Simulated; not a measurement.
The input:

```
crystal:
  lattice:
    - [4.8308872181, 0.0, 0.0]
    - [0.0, 4.8308872181, 0.0]
    - [0.0, 0.0, 4.8308872181]
  atoms:
    - { symbol: B, position: [0.5, 0.0, 0.0] }
    - { symbol: B, position: [0.0, 0.5, 0.0] }
    - { symbol: B, position: [0.0, 0.0, 0.5] }
    - { symbol: Mo, position: [0.5, 0.5, 0.5] }
    - { symbol: P, position: [0.2301874029, 0.2301874029, 0.2301874029] }
    - { symbol: P, position: [0.7698125971, 0.7698125971, 0.2301874029] }
    - { symbol: P, position: [0.7698125971, 0.2301874029, 0.7698125971] }
    - { symbol: P, position: [0.2301874029, 0.7698125971, 0.7698125971] }
basis:
  ecutwfc: 420
kpoints:
  mp_grid: { grid: [8, 8, 8] }
  band_path:
    path:
      - [[0.0, 0.0, 0.0], [0.0, 0.5, 0.0], [0.5, 0.5, 0.0], [0.0, 0.0, 0.0], [0.5, 0.5, 0.5], [0.0, 0.5, 0.0]]
      - [[0.5, 0.5, 0.5], [0.5, 0.5, 0.0]]
    npoints: 14
hamiltonian:
  xc: pbe
scf:
  occupations: { method: gaussian, width: 0.1 }
  n_extra_bands: 20
output:
  forces: true
  stress: true
  eigenvalues: true
  populations: true
  dos: { projected: true, de: 0.02, nscf_kmesh: { grid: [10, 10, 10] } }
  bader: true
  write_density: true
  write_potential: true
  elf: true
  volumetric_format: npy
```

Command:
```bash
dft run input.yaml --threads 1 --pin off --max-ram 2048MiB --backend cpu --events-out ev --progress --plain --runs-dir out
```

What will the band structure and density of states look like? The path is Γ–X–M–Γ–R–X|R–M.

A metal: bands cross the Fermi level along this path. At Γ the nearest levels lie 1.49 eV below and 0.93 eV above the Fermi level. The density of states at the Fermi level isn't well fixed here: it changes fast, and within 0.3 eV it runs from 1.7 to 6.2 per eV and cell. The tallest peak in the window is at −2.1 eV; by projected weight it is P 3p (50 %), Mo 4d (30 %) and B 2p (15 %).

The structure is an invented one, so it need not be a known or stable phase.

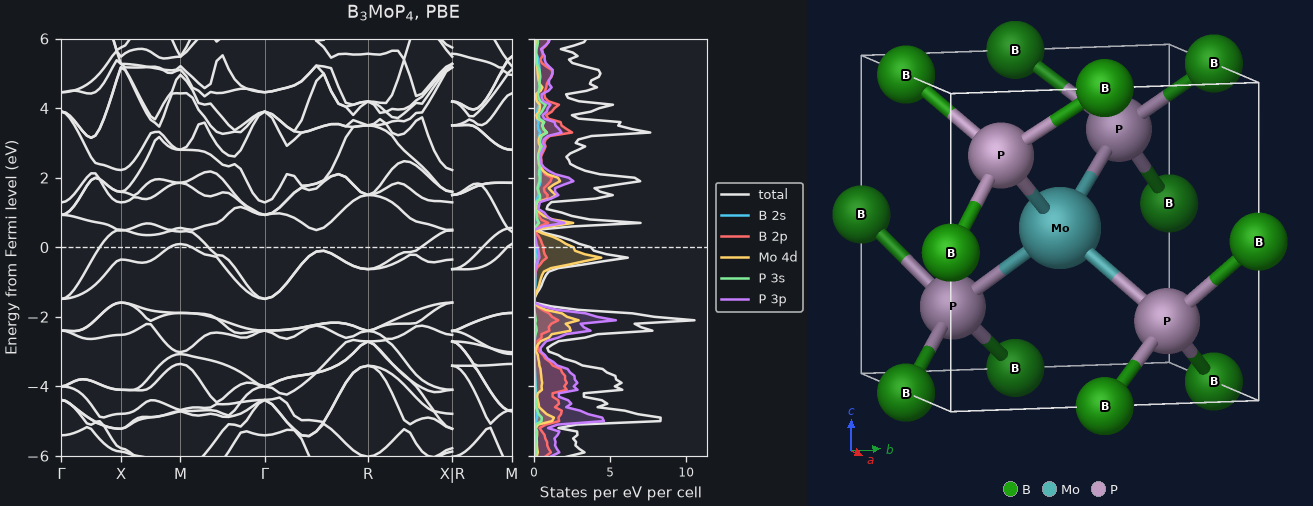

Band structure and density of states, beside the structure. Energies are counted from the Fermi level. The partial curves are projected on Löwdin-orthogonalised atomic shells.

Time and hardware: the PBE single point behind this (8 atoms in its input) took 2.8 min (wall time) on one thread of Arm Neoverse V1, with a peak memory of 0.5 GiB. The host was shared, and the program was a development build.
